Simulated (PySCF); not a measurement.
# C3H3BN2 (SMILES CB(C#N)C#N): levels of theory compared

Aim: a comparison of 4 runs (HF/3-21G, B2PLYP/def2-SVP, CAM-B3LYP/def2-SVP, wB97M-V/def2-SVP) of C3H3BN2. 

Program for the calculation: PySCF 2.14.0.

1 further run of the same task is left out (set aside as unsound or not needed).

### Step 1. The system as given

C3H3BN2 has 9 atoms, charge 0, and is taken as a singlet. As SMILES, `CB(C#N)C#N`. The C1–H8 distance was set to 1.635 Å, away from the relaxed value. At this shape a bond of the SMILES string is far longer than usual.

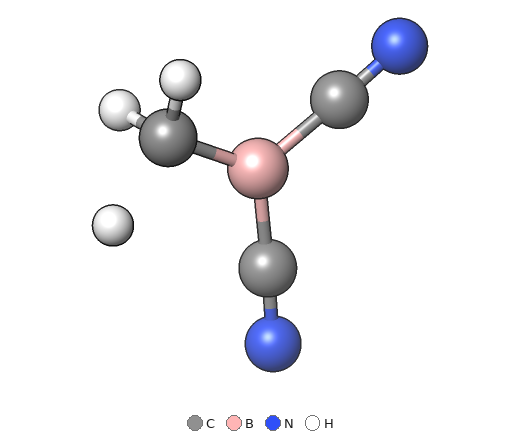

Viewed from a chosen angle; carbon grey, boron pink, nitrogen blue, hydrogen white.

### Step 2. A single-point energy at HF/3-21G (run 1)

The input, input.py:

```python
from pyscf import gto, scf

molecule = gto.Mole()
molecule.atom = [
    ('C', (-0.649357, -0.110688, 0.880747)),
    ('B', (-0.093857, 0.628612, -0.355453)),
    ('C', (0.572643, -0.128788, -1.508553)),
    ('N', (1.072043, -0.728288, -2.356753)),
    ('C', (-0.233157, 2.146512, -0.510953)),
    ('N', (-0.350157, 3.289912, -0.595053)),
    ('H', (-1.689257, -0.373488, 0.625747)),
    ('H', (0.116700, -1.521300, 1.194100)),
    ('H', (-0.700057, 0.513012, 1.773547)),
]
molecule.basis = '3-21g'
molecule.max_memory = 1860
molecule.charge = 0
molecule.verbose = 3
molecule.build()

myscf = scf.RHF(molecule)
myscf.conv_tol = 1e-10
myscf.kernel()
if not myscf.converged:
    myscf = myscf.newton().run(myscf.mo_coeff, myscf.mo_occ)

energy = myscf.e_tot
print('E(%s) = %.9f' % ('HF', energy))
```

On the command line:

```sh
$ OMP_NUM_THREADS=1 python input.py
```

What it wrote:

```text
converged SCF energy = -247.478131469094
E(HF) = -247.478131469
```

It took 1 s on 1 thread of Intel Xeon at 2.70GHz, shared host; peak memory 0.11 GiB.

### Step 3. The energy at B2PLYP/def2-SVP (run 2)

The input, input.py:

```python
from pyscf import gto, dft, mp

mol = gto.M(
    atom=[
    ('C', (-0.649357, -0.110688, 0.880747)),
    ('B', (-0.093857, 0.628612, -0.355453)),
    ('C', (0.572643, -0.128788, -1.508553)),
    ('N', (1.072043, -0.728288, -2.356753)),
    ('C', (-0.233157, 2.146512, -0.510953)),
    ('N', (-0.350157, 3.289912, -0.595053)),
    ('H', (-1.689257, -0.373488, 0.625747)),
    ('H', (0.116700, -1.521300, 1.194100)),
    ('H', (-0.700057, 0.513012, 1.773547)),
],
    basis='def2-svp',
    verbose=3,
    max_memory=1860,
    charge=0,
)

mf = dft.RKS(mol, xc='0.53*HF + 0.47*B88, 0.73*LYP')
mf.conv_tol = 1e-10
mf.grids.level = 5
mf.kernel()
if not mf.converged:
    mf = mf.newton().run(mf.mo_coeff, mf.mo_occ)

pt = mp.MP2(mf, frozen=6).run()
e_final = mf.e_tot + 0.27 * pt.e_corr
print('PT2 part  %.8f' % (0.27 * pt.e_corr))
print('Final energy', e_final)
```

On the command line:

```sh
$ OMP_NUM_THREADS=1 python input.py
```

What it wrote:

```text
converged SCF energy = -249.683059644377
E(RMP2) = -250.660133085421  E_corr = -0.977073441044143
E(SCS-RMP2) = -250.639288026402  E_corr = -0.956228382024817
PT2 part  -0.26380983
Final energy -249.94686947345923
```

It took 23 s on 1 thread of Intel Xeon at 2.70GHz, shared host; peak memory 0.51 GiB.

Run 3 isn't shown in full; the table further down has it.

### Step 4. The energy at wB97M-V/def2-SVP (run 4)

The input, calc.py:

```python
from pyscf import gto, dft

mol = gto.M(
    atom='''
C     -0.649357    -0.110688     0.880747
B     -0.093857     0.628612    -0.355453
C      0.572643    -0.128788    -1.508553
N      1.072043    -0.728288    -2.356753
C     -0.233157     2.146512    -0.510953
N     -0.350157     3.289912    -0.595053
H     -1.689257    -0.373488     0.625747
H      0.116700    -1.521300     1.194100
H     -0.700057     0.513012     1.773547
''',
    verbose=4,
    charge=0,
    spin=0,
    max_memory=1860,
    basis='def2-svp',
)

mf = dft.RKS(mol, xc='wb97m-v')
mf.grids.level = 5
mf.nlcgrids.level = 1
mf.conv_tol = 1e-10
mf.kernel()
if not mf.converged:
    mf = mf.newton().run(mf.mo_coeff, mf.mo_occ)

e_tot = mf.e_tot
print('E = %.10f Eh' % e_tot)
```

On the command line:

```sh
$ OMP_NUM_THREADS=1 python calc.py
```

What it wrote:

```text
PySCF version 2.14.0

[... 91 lines left out ...]
converged SCF energy = -250.107659145381
E = -250.1076591454 Eh
```

Run time: 2.3 min. Hardware: 1 thread of Intel Xeon at 2.70GHz, shared host; peak memory 0.56 GiB.

### Step 5. The series

```
run               level  frozen core orbitals  integration grid  energy (Eh)  dipole moment (D)  HOMO energy (eV)  LUMO energy (eV)  wall time
  1            HF/3-21G                     –                 –  -247.478131               3.36            -12.58              0.12        1 s
  2     B2PLYP/def2-SVP                     6                 5  -249.946869               3.44            -10.96             -2.39       23 s
  3  CAM-B3LYP/def2-SVP                     –                 5  -250.061303               3.42            -11.24             -2.58       38 s
  4    wB97M-V/def2-SVP                     –                 5  -250.107659               3.42            -12.07             -1.64    2.3 min
```

### Step 6. Results

| quantity | value |
| --- | --- |
| run 4: total energy | -250.10766 Eh |
| run 4: dipole moment | 3.42 D |
| run 4: HOMO energy | -12.07 eV |
| run 4: LUMO energy | -1.64 eV |
| run 4: HOMO–LUMO gap | 10.43 eV |

What this shows: The dipole moment (its size) runs from 3.36 D (HF/3-21G) to 3.44 D (B2PLYP/def2-SVP). The two ends differ in method and basis. A double hybrid's value is that of its SCF part. The HOMO–LUMO gap runs from 8.57 eV (B2PLYP/def2-SVP) to 12.70 eV (HF/3-21G). Totals of different functionals can't be ranked against each other. All runs together took 3.3 min, the longest 2.3 min.
